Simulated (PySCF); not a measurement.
**C5H8O3: geometry relaxation**

The run: geometry relaxation of C5H8O3, SMILES O=CC1OCCCO1. Method and program: PBE0-D3(BJ)/def2-SVP geometry optimisation from a GFN2-xTB Hessian, gas phase (PySCF 2.14.0).

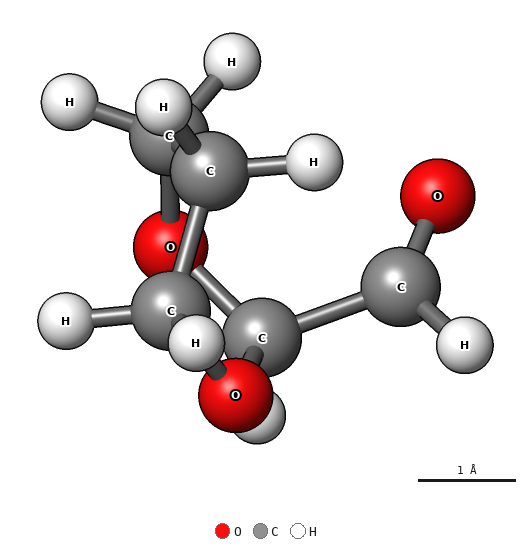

*The starting structure (ball-and-stick view, seen at a tilt).*

Key numbers

```json
{"quantity": "outcome", "value": "converged"}
{"quantity": "total energy", "value": "−420.206995 hartree"}
{"quantity": "hardware", "value": "1 CPU thread, shared host"}
{"quantity": "wall time", "value": "72 s"}
{"quantity": "peak memory", "value": "0.61 GiB"}
```

The input
```
{"job": {"kind": "geom", "xc": "PBE0", "basis": "def2-SVP", "d3": "d3bj", "grid": 1, "maxiter": 40}, "charge": 0, "multiplicity": 1}
O      2.375951     1.053469     0.499614
C      1.892543    -0.038745     0.553119
C      1.031388    -0.684131    -0.538758
O      0.107672    -1.576024     0.052155
C     -1.175239    -0.991510     0.238657
C     -1.060481     0.506775     0.502369
C     -0.425451     1.148085    -0.735534
O      0.439558     0.226518    -1.398543
H      2.026630    -0.712966     1.421262
H      1.709132    -1.299093    -1.152700
H     -1.783399    -1.160458    -0.661097
H     -1.624927    -1.522434     1.080060
H     -2.041001     0.937482     0.697402
H     -0.429800     0.666042     1.381071
H     -1.183746     1.402436    -1.480027
H      0.133572     2.053497    -0.470462
```

The first line tells a small driver script what to run in PySCF; the rest is the geometry in Å.

Launch command:
```bash
OMP_NUM_THREADS=1 python <driver script> task.json out
```

Output
```
step      E/eV     max force
  0    -11434.37838   0.8971
  1    -11434.41036   0.2246
  2    -11434.41323   0.0971
  3    -11434.41254   0.4639
  4    -11434.41403   0.0279
  5    -11434.41432   0.0335
  6    -11434.41458   0.0778
  7    -11434.41470   0.0380
  8    -11434.41474   0.0140
```

Trajectory as extended XYZ (Å, eV, eV/Å), 9 frames, from step=0 to step=8
```
16
Properties=species:S:1:pos:R:3:forces:R:3 step=0 energy=-11434.37838
O     2.3760    1.0535    0.4996    0.0650   0.2620  -0.1270
C     1.8925   -0.0387    0.5531   -0.2750  -0.1590  -0.1540
C     1.0314   -0.6841   -0.5388   -0.2960   0.0020  -0.2400
O     0.1077   -1.5760    0.0522    0.1180   0.4250  -0.0840
C    -1.1752   -0.9915    0.2387    0.4700   0.1780   0.0670
C    -1.0605    0.5068    0.5024    0.2740  -0.4780  -0.7080
C    -0.4255    1.1481   -0.7355    0.1780  -0.2380   0.1310
O     0.4396    0.2265   -1.3985    0.0430  -0.0960   0.3540
H     2.0266   -0.7130    1.4213    0.1590  -0.2580   0.3780
H     1.7091   -1.2991   -1.1527    0.1170  -0.0680  -0.0380
H    -1.7834   -1.1605   -0.6611   -0.2120  -0.0670  -0.1160
H    -1.6249   -1.5224    1.0801   -0.2110  -0.1030   0.1650
H    -2.0410    0.9375    0.6974   -0.3190   0.1960   0.1530
H    -0.4298    0.6660    1.3811    0.0440   0.0930   0.3400
H    -1.1837    1.4024   -1.4800   -0.2140   0.1070  -0.1210
H     0.1336    2.0535   -0.4705    0.0600   0.2040   0.0000
16
Properties=species:S:1:pos:R:3:forces:R:3 step=1 energy=-11434.41036
O     2.3256    1.0708    0.5171   -0.0650  -0.2130   0.0260
C     1.9160   -0.0577    0.5477   -0.0080   0.0860   0.0020
C     1.0322   -0.6881   -0.5367   -0.0200  -0.0170  -0.0530
O     0.1092   -1.5621    0.0702    0.0210   0.1760  -0.0360
C    -1.1752   -0.9885    0.2451    0.1030   0.0360   0.0080
C    -1.0815    0.5101    0.4846    0.1190  -0.1270  -0.1420
C    -0.4172    1.1543   -0.7327    0.0220  -0.0420   0.0090
O     0.4516    0.2320   -1.3841    0.0120  -0.0400   0.1620
H     2.1583   -0.7721    1.3804    0.0270   0.0710  -0.0370
H     1.7024   -1.3128   -1.1558    0.0200  -0.0150  -0.0110
H    -1.7941   -1.1841   -0.6498   -0.0480  -0.0210  -0.0090
H    -1.6333   -1.5088    1.0967   -0.0590  -0.0180   0.0330
H    -2.0779    0.9392    0.6540   -0.0640   0.0360   0.0330
H    -0.4927    0.6924    1.3984   -0.0220   0.0220   0.0390
H    -1.1686    1.4203   -1.4891   -0.0500   0.0220  -0.0230
H     0.1377    2.0641   -0.4575    0.0120   0.0460  -0.0030
16
Properties=species:S:1:pos:R:3:forces:R:3 step=2 energy=-11434.41323
O     2.3385    1.0486    0.5379   -0.0020   0.0970  -0.0030
C     1.9177   -0.0728    0.5560   -0.0030  -0.0710  -0.0130
C     1.0376   -0.6838   -0.5412    0.0210   0.0050   0.0120
O     0.1097   -1.5561    0.0504   -0.0290  -0.0240   0.0110
C    -1.1707   -0.9870    0.2481   -0.0470  -0.0320  -0.0220
C    -1.0789    0.5105    0.4764   -0.0240   0.0400   0.0610
C    -0.4208    1.1584   -0.7387    0.0180   0.0090  -0.0200
O     0.4697    0.2501   -1.3776   -0.0160   0.0160   0.0000
H     2.1566   -0.7901    1.3837   -0.0030  -0.0250   0.0020
H     1.7088   -1.3050   -1.1648   -0.0070   0.0040   0.0050
H    -1.8136   -1.1948   -0.6306    0.0350   0.0140   0.0300
H    -1.6179   -1.5014    1.1129    0.0200   0.0170  -0.0240
H    -2.0797    0.9382    0.6483    0.0340  -0.0160  -0.0100
H    -0.4984    0.7037    1.3958   -0.0090  -0.0080  -0.0370
H    -1.1787    1.4050   -1.4989    0.0220  -0.0050   0.0100
H     0.1126    2.0855   -0.4692   -0.0100  -0.0230  -0.0030
16
Properties=species:S:1:pos:R:3:forces:R:3 step=3 energy=-11434.41254
O     2.2886    1.0679    0.5691   -0.1170  -0.4470   0.0410
C     1.9203   -0.0782    0.5569    0.1680   0.2840   0.0840
C     1.0384   -0.6861   -0.5390    0.0110  -0.0030   0.0220
O     0.1079   -1.5531    0.0587    0.0060  -0.0530   0.0120
C    -1.1723   -0.9832    0.2497   -0.0450  -0.0040   0.0010
C    -1.0797    0.5146    0.4743   -0.0430   0.0420   0.0490
C    -0.4195    1.1582   -0.7416   -0.0070   0.0190  -0.0030
O     0.4719    0.2475   -1.3748    0.0050   0.0190  -0.0250
H     2.2114   -0.8209    1.3553   -0.0450   0.1720  -0.1440
H     1.7052   -1.3117   -1.1629   -0.0090   0.0030   0.0040
H    -1.8120   -1.1930   -0.6297    0.0170   0.0080   0.0050
H    -1.6229   -1.4942    1.1144    0.0190   0.0090  -0.0160
H    -2.0801    0.9436    0.6438    0.0230  -0.0130  -0.0140
H    -0.5011    0.7096    1.3935    0.0040  -0.0040  -0.0230
H    -1.1762    1.4013   -1.5043    0.0190  -0.0100   0.0090
H     0.1124    2.0865   -0.4748   -0.0060  -0.0240  -0.0010
16
Properties=species:S:1:pos:R:3:forces:R:3 step=4 energy=-11434.41403
O     2.3169    1.0616    0.5364   -0.0060  -0.0220   0.0160
C     1.9209   -0.0701    0.5510   -0.0010   0.0100   0.0010
C     1.0364   -0.6876   -0.5379    0.0020  -0.0030   0.0050
O     0.1091   -1.5553    0.0654    0.0120   0.0020  -0.0020
C    -1.1734   -0.9861    0.2470    0.0100   0.0150   0.0130
C    -1.0820    0.5114    0.4786    0.0030  -0.0010  -0.0070
C    -0.4181    1.1570   -0.7356   -0.0160   0.0020   0.0050
O     0.4643    0.2426   -1.3753    0.0080  -0.0080  -0.0090
H     2.1820   -0.7898    1.3708    0.0070   0.0050  -0.0110
H     1.7027   -1.3130   -1.1619   -0.0030  -0.0020  -0.0010
H    -1.8031   -1.1906   -0.6393   -0.0150  -0.0040  -0.0160
H    -1.6291   -1.5014    1.1050   -0.0060  -0.0030   0.0060
H    -2.0817    0.9396    0.6473   -0.0010   0.0030  -0.0030
H    -0.5022    0.7019    1.3974    0.0010  -0.0010   0.0020
H    -1.1721    1.4105   -1.4964    0.0000   0.0000  -0.0010
H     0.1219    2.0782   -0.4638    0.0070   0.0060   0.0010
16
Properties=species:S:1:pos:R:3:forces:R:3 step=5 energy=-11434.41432
O     2.3133    1.0607    0.5480   -0.0160  -0.0280   0.0090
C     1.9225   -0.0730    0.5527    0.0140   0.0050   0.0090
C     1.0371   -0.6862   -0.5379    0.0070  -0.0060   0.0030
O     0.1096   -1.5539    0.0649   -0.0030   0.0000   0.0010
C    -1.1730   -0.9850    0.2484   -0.0070  -0.0010  -0.0030
C    -1.0830    0.5129    0.4770    0.0010   0.0030   0.0080
C    -0.4196    1.1577   -0.7375    0.0010   0.0030  -0.0010
O     0.4663    0.2447   -1.3752    0.0000   0.0020   0.0020
H     2.1917   -0.8001    1.3643   -0.0030   0.0190  -0.0230
H     1.7027   -1.3120   -1.1625   -0.0020   0.0000   0.0020
H    -1.8053   -1.1924   -0.6364    0.0020   0.0030   0.0020
H    -1.6268   -1.4993    1.1085   -0.0010   0.0030  -0.0020
H    -2.0834    0.9405    0.6444    0.0030  -0.0010  -0.0030
H    -0.5040    0.7055    1.3961   -0.0010   0.0000  -0.0060
H    -1.1738    1.4078   -1.4993    0.0030   0.0000   0.0000
H     0.1180    2.0809   -0.4668    0.0010  -0.0020   0.0000
16
Properties=species:S:1:pos:R:3:forces:R:3 step=6 energy=-11434.41458
O     2.3008    1.0637    0.5595   -0.0230  -0.0740   0.0070
C     1.9246   -0.0755    0.5529    0.0260   0.0470   0.0100
C     1.0377   -0.6867   -0.5373    0.0030   0.0010   0.0030
O     0.1097   -1.5525    0.0680   -0.0050  -0.0040   0.0020
C    -1.1733   -0.9837    0.2494   -0.0110  -0.0060  -0.0050
C    -1.0841    0.5144    0.4760   -0.0030   0.0070   0.0110
C    -0.4197    1.1581   -0.7383    0.0030   0.0030  -0.0040
O     0.4677    0.2449   -1.3741   -0.0010   0.0020   0.0020
H     2.2087   -0.8088    1.3537   -0.0040   0.0230  -0.0220
H     1.7011   -1.3140   -1.1628   -0.0020  -0.0010   0.0010
H    -1.8050   -1.1929   -0.6357    0.0070   0.0040   0.0060
H    -1.6277   -1.4968    1.1100    0.0020   0.0040  -0.0050
H    -2.0851    0.9417    0.6412    0.0050  -0.0020  -0.0020
H    -0.5066    0.7087    1.3956   -0.0010   0.0000  -0.0060
H    -1.1733    1.4065   -1.5014    0.0040  -0.0010   0.0010
H     0.1170    2.0820   -0.4682   -0.0010  -0.0050  -0.0010
16
Properties=species:S:1:pos:R:3:forces:R:3 step=7 energy=-11434.41470
O     2.2962    1.0650    0.5630   -0.0110  -0.0360   0.0050
C     1.9276   -0.0762    0.5518    0.0170   0.0130   0.0120
C     1.0377   -0.6871   -0.5358    0.0020  -0.0050   0.0020
O     0.1098   -1.5510    0.0734   -0.0020   0.0000   0.0000
C    -1.1742   -0.9830    0.2496   -0.0030  -0.0010   0.0000
C    -1.0865    0.5153    0.4759   -0.0020   0.0030   0.0040
C    -0.4199    1.1582   -0.7378    0.0010   0.0010  -0.0010
O     0.4671    0.2439   -1.3726   -0.0010   0.0020   0.0010
H     2.2225   -0.8120    1.3463   -0.0080   0.0200  -0.0200
H     1.6988   -1.3161   -1.1620   -0.0020   0.0000   0.0010
H    -1.8023   -1.1927   -0.6376    0.0010   0.0020   0.0010
H    -1.6310   -1.4961    1.1087    0.0000   0.0020  -0.0020
H    -2.0880    0.9420    0.6385    0.0030   0.0000  -0.0010
H    -0.5106    0.7103    1.3961    0.0000   0.0000  -0.0030
H    -1.1722    1.4070   -1.5019    0.0030   0.0000   0.0010
H     0.1174    2.0814   -0.4673    0.0010  -0.0020   0.0000
16
Properties=species:S:1:pos:R:3:forces:R:3 step=8 energy=-11434.41474
O     2.2912    1.0658    0.5675   -0.0010  -0.0060  -0.0020
C     1.9275   -0.0767    0.5519   -0.0010   0.0100  -0.0060
C     1.0379   -0.6875   -0.5359   -0.0030   0.0040   0.0000
O     0.1099   -1.5508    0.0742   -0.0020  -0.0020   0.0000
C    -1.1741   -0.9826    0.2499   -0.0030  -0.0010  -0.0030
C    -1.0862    0.5157    0.4758   -0.0010   0.0000  -0.0010
C    -0.4198    1.1581   -0.7381    0.0030   0.0010  -0.0010
O     0.4674    0.2436   -1.3725    0.0000   0.0000   0.0000
H     2.2255   -0.8129    1.3428    0.0040  -0.0100   0.0090
H     1.6983   -1.3170   -1.1623    0.0010  -0.0020   0.0000
H    -1.8019   -1.1925   -0.6374    0.0010   0.0020   0.0020
H    -1.6311   -1.4955    1.1090    0.0000   0.0020   0.0000
H    -2.0876    0.9426    0.6384   -0.0010   0.0020   0.0000
H    -0.5100    0.7107    1.3957    0.0010   0.0020   0.0020
H    -1.1721    1.4065   -1.5023    0.0010   0.0010   0.0000
H     0.1175    2.0813   -0.4680    0.0010  -0.0010   0.0000
```

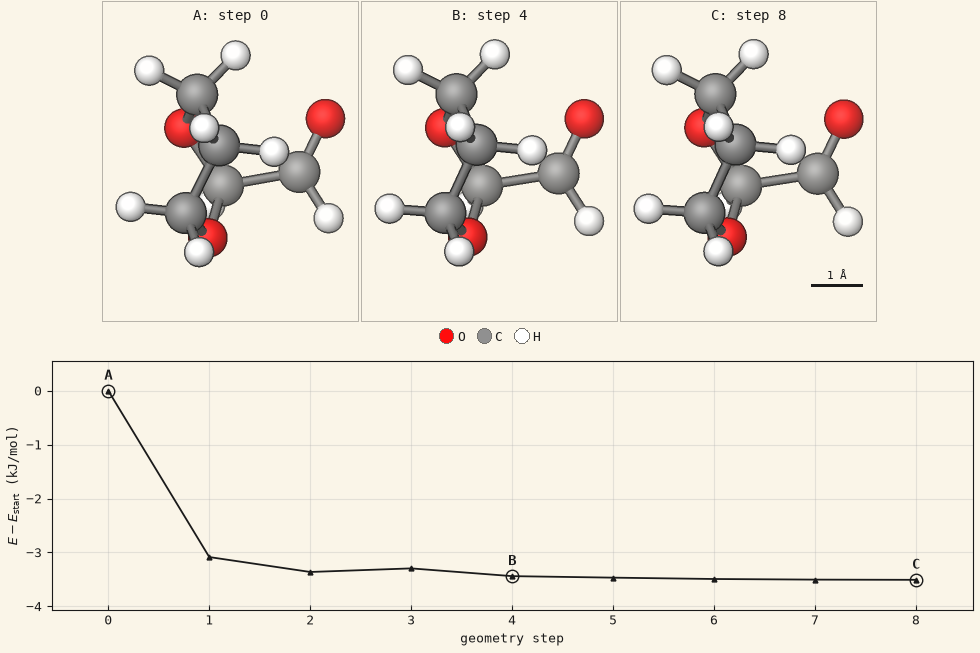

*Frames of the relaxation (ball-and-stick view, seen at a tilt) above the curves, on which the letters mark them (steps are counted from 0).*

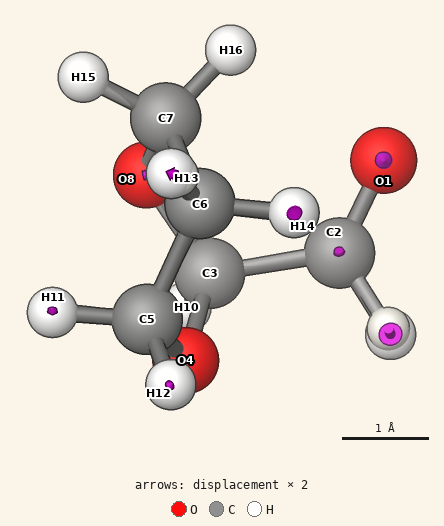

*Start (faint) and end (solid) with the displacements as pink arrows, magnified 2 times (ball-and-stick view, seen at a tilt). The two geometries are laid on each other by the best rigid fit.*

The energy falls by 3.51 kJ/mol in 8 geometry steps. The largest force component goes from 0.71 to 0.01 eV/Å. The atom that moves furthest after the best rigid fit is H9 (0.24 Å). Largest moves by element: H 0.24 Å, O 0.11 Å, C 0.05 Å. Distances before and after: C2–H9 1.107 → 1.121 Å, C3–O8 1.385 → 1.376 Å, C5–H12 1.092 → 1.100 Å, C5–C6 1.526 → 1.518 Å. Among the angles that change: H13–C6–H14 108.5° → 106.5°. (Atoms are counted from 1 in the order of the input.)

Hardware: one thread of AMD EPYC 7B13. The machine was shared with other jobs.
